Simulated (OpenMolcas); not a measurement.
Excited-state calculation, with input and output: CH4OSi (part 1 of 3)

CH4OSi, SMILES CO[SiH], computed with CASSCF/ANO-R1, sfX2C (OpenMolcas 26.06).

The geometry comes from this level: PBE0-D4/def2-TZVP.

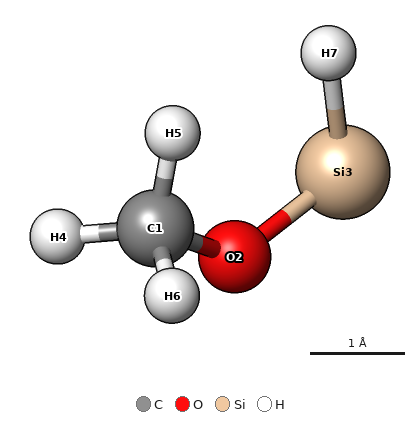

Figure 1. The input geometry (ball-and-stick view, seen at a tilt; atoms are numbered from 1 in the order of the input). Bond lengths as drawn: C–H 1.09 to 1.10 Å, C–O 1.41 Å, H–Si 1.55 Å and O–Si 1.64 Å.

**Summary**

```tsv
quantity	value
outcome	converged
total energy	−404.712959 hartree
CASSCF energy	−404.712959 hartree
basis functions	66
hardware	1 thread of Intel Xeon @ 2.50GHz (Skylake/Cascade Lake), 176 GiB of memory available, shared host
wall time	12 s
peak memory	0.083 GiB
```

**Notes**

Further notes kept with the run: an active orbital turned away from the chosen space.

**Input file**
```
>>> EXPORT MOLCAS_PRINT=2

&gateway
  xbas
  C.ANO-R1
  O.ANO-R1
  Si.ANO-R1
  H.ANO-R1
  End of Basis
  zmat
  C1
  O2 1 1.410234
  Si3 2 1.63872 1 130.592
  H4 1 1.092386 2 109.1901 3 120.92578
  H5 1 1.095114 4 109.48344 2 121.61844
  H6 1 1.092454 4 108.53334 5 119.44861
  H7 3 1.551711 2 97.14136 1 -0.00713
  End of ZMAT
  ricd
  finite
  rx2c

&seward

&rasscf
  fileorb=$CurrDir/step1.ScfOrb
  spin=1
  nactel=8 0 0
  inactive=12
  ras2=7
  ciroot=3 3 1
  orblisting=NoCore
```

Launched with:
```bash
export MOLCAS_MEM=1860
pymolcas step2.input > step2.log
```

**The program's output**
```
--- Start Module: gateway ---

                                              &GATEWAY

                       available to each process: 1.9 GB of memory, 1 thread

++    Symmetry information:
      ---------------------

                    Character Table for C1

                             E
                    a        1  x, y, xy, Rz, z, xz, Ry, yz, Rx, I
--

++    Basis set information:
      ----------------------

      Basis set label: C.ANO-R...3S2P1D.

      Electronic valence basis set:
      ------------------
      Associated Effective Charge   6.000000 au
      Associated Actual Charge      6.000000 au
      Nuclear Model: Finite nucleus - Gaussian distribution
        Gaussian exponent, Xi/bohr**(-2):  6.80775E+08

      Shell  nPrim  nBasis  Cartesian Spherical Contaminant
         s      12       3        X
         p       7       2        X
         d       3       1                 X

      Basis set label: O.ANO-R...3S2P1D.

      Electronic valence basis set:
      ------------------
      Associated Effective Charge   8.000000 au
      Associated Actual Charge      8.000000 au
      Nuclear Model: Finite nucleus - Gaussian distribution
        Gaussian exponent, Xi/bohr**(-2):  5.86314E+08

      Shell  nPrim  nBasis  Cartesian Spherical Contaminant
         s      13       3        X
         p       8       2        X
         d       4       1                 X

      Basis set label: SI.ANO-R...4S3P1D.

      Electronic valence basis set:
      ------------------
      Associated Effective Charge  14.000000 au
      Associated Actual Charge     14.000000 au
      Nuclear Model: Finite nucleus - Gaussian distribution
        Gaussian exponent, Xi/bohr**(-2):  4.34677E+08

      Shell  nPrim  nBasis  Cartesian Spherical Contaminant
         s      16       4        X
         p      11       3        X
         d       7       1                 X

      Basis set label: H.ANO-R...2S1P.

      Electronic valence basis set:
      ------------------
      Associated Effective Charge   1.000000 au
      Associated Actual Charge      1.000000 au
      Nuclear Model: Finite nucleus - Gaussian distribution
        Gaussian exponent, Xi/bohr**(-2):  2.12482E+09

      Shell  nPrim  nBasis  Cartesian Spherical Contaminant
         s       7       2        X
         p       4       1        X
--

++    Molecular structure info:
      -------------------------

                    ************************************************
                    **** Cartesian Coordinates / bohr, angstrom ****
                    ************************************************

     Center  Label                x              y              z                     x              y              z
        1      C1               0.000000       0.000000       0.000000              0.000000       0.000000       0.000000
        2      O2               0.000000       0.000000       2.664956              0.000000       0.000000       1.410234
        3      SI3              2.351541       0.000000       4.679901              1.244382       0.000000       2.476497
        4      H4              -1.001954      -1.672435      -0.678546             -0.530211      -0.885015      -0.359071
        5      H5               1.932974      -0.006205      -0.739094              1.022886      -0.003283      -0.391112
        6      H6              -0.991062       1.679034      -0.678637             -0.524447       0.888507      -0.359119
        7      H7               4.521517      -0.000362       2.707684              2.392684      -0.000192       1.432844

                    ***************************************
                    *    InterNuclear Distances / bohr    *
                    ***************************************

               1 C1            2 O2            3 SI3           4 H4            5 H5            6 H6
    1 C1       0.000000
    2 O2       2.664956        0.000000
    3 SI3      5.237482        3.096732        0.000000
    4 H4       2.064310        3.870395        6.538802        0.000000
    5 H5       2.069466        3.914586        5.435140        3.375470        0.000000
    6 H6       2.064439        3.870527        6.534989        3.351487        3.375451        0.000000
    7 H7       5.270262        4.521718        2.932309        6.691122        4.310553        6.684016

               7 H7
    7 H7       0.000000

                    *******************************************
                    *    InterNuclear Distances / angstrom    *
                    *******************************************

               1 C1            2 O2            3 SI3           4 H4            5 H5            6 H6
    1 C1       0.000000
    2 O2       1.410234        0.000000
    3 SI3      2.771556        1.638720        0.000000
    4 H4       1.092386        2.048125        3.460185        0.000000
    5 H5       1.095114        2.071510        2.876152        1.786222        0.000000
    6 H6       1.092454        2.048194        3.458167        1.773531        1.786212        0.000000
    7 H7       2.788903        2.392790        1.551711        3.540789        2.281046        3.537029

               7 H7
    7 H7       0.000000

                    **************************************
                    *    Valence Bond Angles / degree    *
                    **************************************
                          Atom centers                 Phi
                      2 O2       1 C1       4 H4       109.19
                      2 O2       1 C1       5 H5       110.92
                      2 O2       1 C1       6 H6       109.19
                      4 H4       1 C1       5 H5       109.48
                      4 H4       1 C1       6 H6       108.53
                      5 H5       1 C1       6 H6       109.48
--

            Nuclear Potential Energy            101.06991043 au

--- Stop Module: gateway /rc=_RC_ALL_IS_WELL_ ---
--- Module gateway spent 1 second ---

--- Start Module: seward ---

                                              &SEWARD

                       available to each process: 1.9 GB of memory, 1 thread

               SEWARD will generate:
                  Multipole Moment integrals up to order  2
                  Kinetic Energy integrals
                  Nuclear Attraction integrals (finite nuclei - Gaussian type)
                  One-Electron Hamiltonian integrals
                  Velocity integrals
                  Relativistic X2C integrals
                  Orbital angular momentum around (  1.1714   0.0000   2.9027 )
                  Velocity quadrupole around (  1.1714   0.0000   2.9027 )
                  RI decomposed two-electron repulsion integrals stored Cholesky style
                   - acCD auxiliary basis
                   - CD Threshold:   1.00E-04

                   Integrals are discarded if absolute value <: 1.00E-14
                   Integral cutoff threshold is set to       <: 1.00E-16

            Nuclear Potential Energy            101.06991043 au

      Basis set specifications :
      Symmetry species         a
      Basis functions           66

--- Stop Module: seward /rc=_RC_ALL_IS_WELL_ ---
--- Module seward spent 2 seconds ---

--- Start Module: rasscf ---

                                              &RASSCF

                       available to each process: 1.9 GB of memory, 1 thread

      Header of the ONEINT file:
      --------------------------

      OrdInt status: non-squared

      Cartesian coordinates in angstrom:
      -----------------------------------------------------
      No.  Label        X            Y            Z
      -----------------------------------------------------
       1   C1         0.00000000   0.00000000   0.00000000
       2   O2         0.00000000   0.00000000   1.41023400
       3   SI3        1.24438197   0.00000000   2.47649699
       4   H4        -0.53021137  -0.88501472  -0.35907106
       5   H5         1.02288585  -0.00328339  -0.39111180
       6   H6        -0.52444743   0.88850653  -0.35911945
       7   H7         2.39268352  -0.00019160   1.43284449
      -----------------------------------------------------
      Nuclear repulsion energy =  101.06991043

++    Wave function specifications:
      -----------------------------

      Number of closed shell electrons          24
      Number of electrons in active shells       8
      Max number of holes in RAS1 space          0
      Max nr of electrons in RAS3 space          0
      Number of inactive orbitals               12
      Number of active orbitals                  7
      Number of secondary orbitals              47
      Spin quantum number                      0.0
      State symmetry                             1
--

++    Orbital specifications:
      -----------------------

      Symmetry species                           1
                                                 a
      Frozen orbitals                            0
      Inactive orbitals                         12
      Active orbitals                            7
      RAS1 orbitals                              0
      RAS2 orbitals                              7
      RAS3 orbitals                              0
      Secondary orbitals                        47
      Deleted orbitals                           0
      Number of basis functions                 66
--

++    CI expansion specifications:
      ----------------------------

      Number of CSFs                           490
      Number of spin combinations              630
      Number of determinants                  1225
      Number of root(s) required                 3
      Root chosen for geometry opt.              3
      CI roots used                              1     2     3
      weights                                0.333 0.333 0.333
      highest root included in the CI            3
      max. size of the explicit Hamiltonian    200
--

++    Optimization specifications:
      ----------------------------

      RASSCF algorithm: LK RI/DF
      Maximum number of macro iterations       200
      Maximum number of SX iterations          100
      Threshold for RASSCF energy            1.000E-08
      Threshold for max MO rotation          1.000E-01
      Threshold for max BLB element          1.000E-04
      Level shift parameter                  5.000E-01
      Make Quasi-Newton update
--

      The MO-coefficients are taken from the file:
      step1.ScfOrb
      Title: SCF orbitals

      Total molecular charge    0.00

      ************************************************************************************************************************
      *                                            Wave function control section                                             *
      ************************************************************************************************************************

                                         RASSCF iterations: Energy and convergence statistics
                                         ----------------------------------------------------

          iter iter root      energy       change     param      element    value   shift minimum  type update hh:mm:ss
 Nr of preliminary CI iterations:   3
        1   1   24    0  -404.54934379    0.00E+00  -1.78E-01*  17  39 1  1.62E-02*  0.27   0.00    SX    NO    0:00:00
        2   3   21    0  -404.55708827   -7.74E-03* -1.12E-01*  19  24 1 -7.42E-03*  0.27   0.00    SX    NO    0:00:00
        3   3   24    0  -404.55993774   -2.85E-03*  1.07E-01*  19  24 1 -5.28E-03*  0.27   0.00    SX    NO    0:00:00
        4   4   22    0  -404.56205925   -2.12E-03* -1.25E-01*  19  24 1 -3.60E-03*  0.26   0.00    SX    NO    0:00:00
        5   4   19    0  -404.56521137   -3.15E-03* -1.06E-01*  19  23 1 -4.55E-03*  0.25   2.50    LS   YES    0:00:00
        6   4   45    0  -404.56856485   -3.35E-03* -9.60E-02   19  23 1 -5.21E-03*  0.25   2.50    LS   YES    0:00:00
        7   4   32    0  -404.57185810   -3.29E-03*  2.11E-01*  19  23 1 -5.46E-03*  0.24   2.50    QN   YES    0:00:00
        8   4   26    0  -404.57686725   -5.01E-03*  7.24E-02   13  35 1 -8.88E-03*  0.24   1.44    SX   YES    0:00:00
        9   3   17    0  -404.58056869   -3.70E-03*  1.55E-01*  13  37 1  5.91E-03*  0.23   2.50    QN   YES    0:00:00
       10   4   21    0  -404.58639533   -5.83E-03*  7.50E-02   13  52 1 -4.02E-03*  0.21   1.32    QN   YES    0:00:00
       11   3   22    0  -404.58730111   -9.06E-04* -4.35E-02   13  52 1 -4.56E-03*  0.20   1.27    QN   YES    0:00:00
       12   4   22    0  -404.58762316   -3.22E-04* -4.11E-02   13  52 1 -2.47E-03*  0.20   2.13    LS   YES    0:00:00
       13   4   22    0  -404.58775923   -1.36E-04* -5.15E-02   13  37 1 -1.27E-03*  0.20   1.30    QN   YES    0:00:00
       14   4   21    0  -404.58791678   -1.58E-04* -5.46E-02   13  23 1  7.22E-04*  0.20   2.28    LS   YES    0:00:00
       15   4   21    0  -404.58799200   -7.52E-05* -6.59E-02   13  52 1  1.99E-03*  0.20   1.26    QN   YES    0:00:00
       16   4   21    0  -404.58809258   -1.01E-04* -2.09E-01*  13  52 1  1.64E-03*  0.20   2.50    QN   YES    0:00:00
       17   6   19    0  -404.58835571   -2.63E-04* -1.52E-01*  10  18 1 -1.02E-03*  0.20   1.56    QN   YES    0:00:00
       18   5   19    0  -404.58848575   -1.30E-04* -6.20E-02   10  18 1 -1.13E-03*  0.21   1.36    QN   YES    0:00:00
       19   5   18    0  -404.58858088   -9.51E-05* -4.56E-02   13  52 1 -1.33E-03*  0.21   1.90    QN   YES    0:00:00
       20   5   17    0  -404.58864996   -6.91E-05* -2.08E-02   13  52 1 -9.74E-04*  0.21   1.49    LS   YES    0:00:00
       21   4   16    0  -404.58865963   -9.67E-06* -7.01E-03   13  35 1  8.21E-04*  0.21   1.17    QN   YES    0:00:00
       22   4   15    0  -404.58866912   -9.49E-06* -4.32E-03   13  35 1  3.20E-04*  0.21   1.63    LS   YES    0:00:00
       23   3   15    0  -404.58867086   -1.74E-06*  9.20E-03    8  26 1  2.41E-04*  0.21   1.06    QN   YES    0:00:00
       24   5   14    0  -404.58867244   -1.58E-06* -2.83E-03   13  52 1  1.70E-04*  0.21   1.07    QN   YES    0:00:00
       25   4   12    0  -404.58867311   -6.73E-07* -9.25E-04   13  35 1 -7.57E-05   0.21   1.38    QN   YES    0:00:00
       26   4   11    0  -404.58867326   -1.50E-07* -2.39E-04    8  26 1 -3.62E-05   0.21   1.11    QN   YES    0:00:00
       27   3   10    0  -404.58867329   -2.50E-08* -2.14E-04   10  47 1  2.56E-05   0.21   1.85    QN   YES    0:00:00
       28   3    9    0  -404.58867330   -1.12E-08* -2.42E-04   13  35 1  1.21E-05   0.21   1.16    QN   YES    0:00:00
       29   1    9    0  -404.58867330   -2.23E-09   2.18E-04   10  27 1  9.22E-06   0.21   1.00    QN   YES    0:00:00
      Convergence after 29 iterations
       30   3    9    0  -404.58867330   -2.27E-09   2.18E-04   16  35 1  3.82E-06   0.21   1.00    QN   YES    0:00:00

      ************************************************************************************************************************
                                                      Wave function printout:
                       occupation of active orbitals, and spin coupling of open shells (u,d: Spin up or down)
      ************************************************************************************************************************
```
